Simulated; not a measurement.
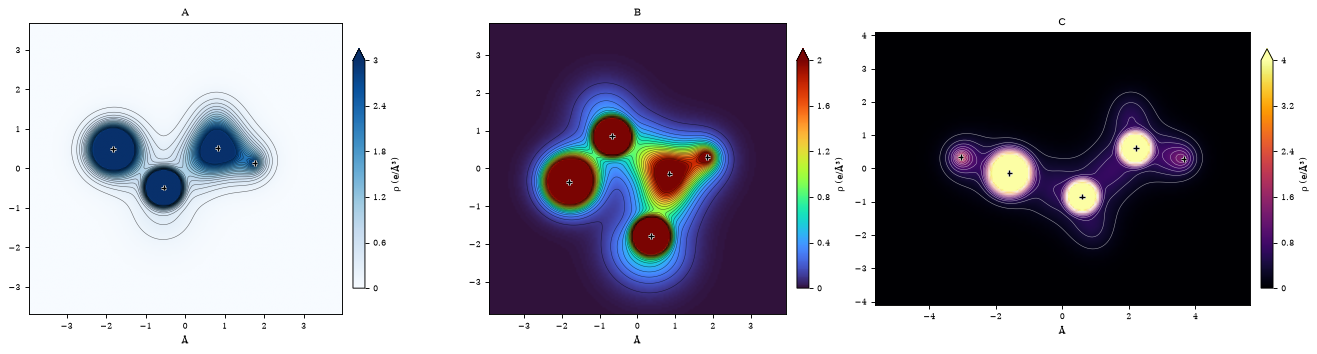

The total electron density of 3 systems, each on a plane through atoms (crosses mark nuclei in the plane).

The calculation used isolated molecule in a Gaussian basis; Kohn-Sham density functional theory, functional PBE0.

System 1: F$_{2}$H$_{3}$NOSi, the plane of atoms Si5, N3 and H6. Geometry: B3LYP-D3(BJ)/def2-SVP.

```xyz
8

F     0.3244    0.3009    0.3727
F    -0.1084   -0.8208   -1.8986
N    -2.1927   -0.3818   -0.0816
O    -0.9796    1.5772   -1.6291
Si   -0.7630    0.1730   -0.8123
H    -3.0388   -0.5234   -0.6234
H    -2.1482   -1.0059    0.7177
H    -1.4486    2.2773   -1.1609
```

System 2: CH$_{2}$F$_{2}$Si$_{2}$, the plane of atoms Si4, C1 and Si5. Geometry: r2SCAN-D4/def2-SVP.

```xyz
7

C    -0.7570    0.2881   -1.1168
F     1.1687    1.1551    0.5009
F     1.2200   -1.4263    0.1472
Si    0.2056   -0.1808    0.3417
Si   -0.2255    1.8655   -1.5793
H    -0.4720   -0.4097    1.6370
H    -1.5255   -0.3552   -1.5633
```

System 3: H$_{4}$Si$_{2}$Zn (SMILES [SiH2]=[SiH][ZnH]), the plane of atoms Si1, Si2 and Zn3. Geometry: B3LYP/6-31G*.

```
atom    x (Å)    y (Å)    z (Å)
  Si  -2.0791   0.6758   0.0331
  Si  -1.2776  -1.2004   0.7697
  Zn  -0.6672  -2.8474  -0.7104
   H  -2.3107   1.8882   0.8612
   H  -2.8480   0.7299  -1.2375
   H  -0.5475  -1.0147   2.0589
   H  -0.2954  -3.9729  -1.7048
```

Which map belongs to which system?

Answer. Panel A is system 1, F$_{2}$H$_{3}$NOSi: the plane holds F, N, Si and H. Si–F (1.61 Å): ρ is about 1.1 e/Å³ halfway. Panel B is system 2, CH$_{2}$F$_{2}$Si$_{2}$: the plane holds C, F, Si and H. C–Si (1.73 Å): ρ is about 1.1 e/Å³ halfway. Panel C is system 3, H$_{4}$Si$_{2}$Zn: the plane holds Si, Zn and H. Si–Si (2.17 Å): ρ at the midpoint is about 0.7 e/Å³.

Timing: 3 timed runs behind this (inputs of 7 to 8 atoms) took 4.5 to 6.3 s of wall time each, on one thread of AMD EPYC 9R45 (Zen 5). Launch command: `dft run input.yaml --threads 1 --pin off --max-ram 2610MiB --events-out events.jsonl --progress --plain --runs-dir runs`. The hosts were shared, so the times are rough. The program was a development build.
